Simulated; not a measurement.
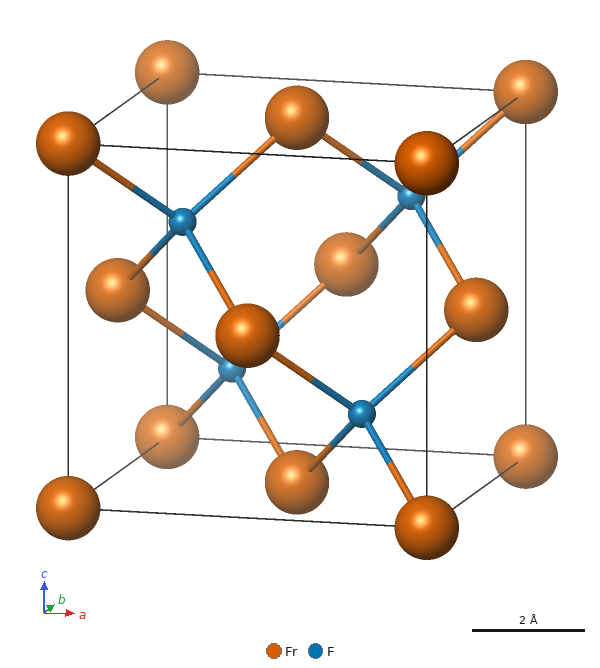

The starting point is solid FrF (built on the zincblende type). The picture is a ball-and-stick view of the conventional cell (4 times the calculation's cell), seen slightly off an axis. Lengths and directions refer to the drawn axes.

Method: DFT PBEsol, scalar-relativistic, plane waves, PAW. Settings: plane-wave cutoff 600 eV; k-point mesh 6 × 6 × 6; occupations gaussian; smearing width 0.05 eV; no spin polarisation.

The variant: All lengths are scaled by +1.3 % (volume +4.0 %), the atoms keeping their fractional coordinates. No relaxation follows.

> What does the calculation give for the changed structure?

Energy change: +2.6 meV per atom. The pressure goes from 0.0 to −0.6 GPa. All forces vanish by symmetry. The gap on the k-mesh: 4.06 eV before, 4.02 eV after. Near-neighbour distances before and after: F–Fr 2.878 → 2.916 Å. The space group stays F-43m (No. 216).

Run times: of two timed runs behind this (PBEsol single point; inputs of 2 atoms), the shorter took 1.7 s of wall time and the longer 1.8 s, on 4 threads of Arm Neoverse V1. The hosts were shared, and the program was a development build.
